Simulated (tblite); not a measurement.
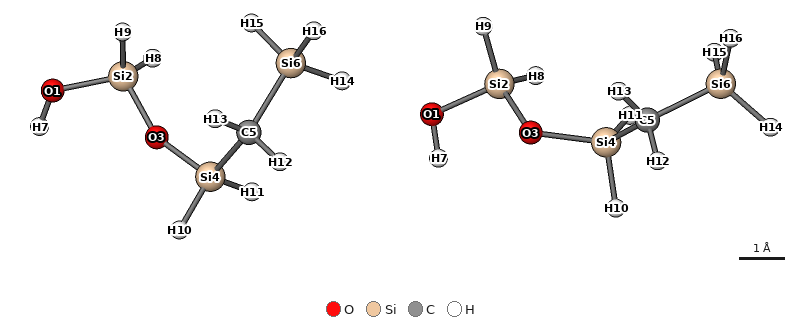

Two geometries of CH10O2Si3, drawn at one scale. One is the start of a relaxation, the other its converged end. Style: ball-and-stick. Shown from a free direction.

The calculation used tblite 0.8.0, GFN2-xTB geometry optimisation, gas phase. 

Q: Which one is relaxed?

A: The left one is the relaxed one. The atom that moves furthest after the best rigid fit is H11 (1.80 Å). Largest moves by element: H 1.80 Å, O 0.91 Å, Si 0.84 Å, C 0.28 Å. Among the contacts that change: Si2–Si4 2.849 → 3.169 Å, O1–Si2 1.740 → 1.619 Å, O3–Si4 1.706 → 1.619 Å, Si2–O3 1.690 → 1.622 Å. Among the angles between lasting bonds that change: Si2–O3–Si4 114.1° → 155.7°, Si2–O1–H7 106.7° → 121.7°, O1–Si2–H8 104.7° → 111.8°. Among other motions, groups turn about O3–Si4 by about 85°, Si4–C5 by about 70°, Si2–O3 by about 60°. After 196 geometry steps the energy has fallen by 22.9 kcal/mol. The run took 2.5 s on 1 thread of Arm Neoverse N1, on a shared host.
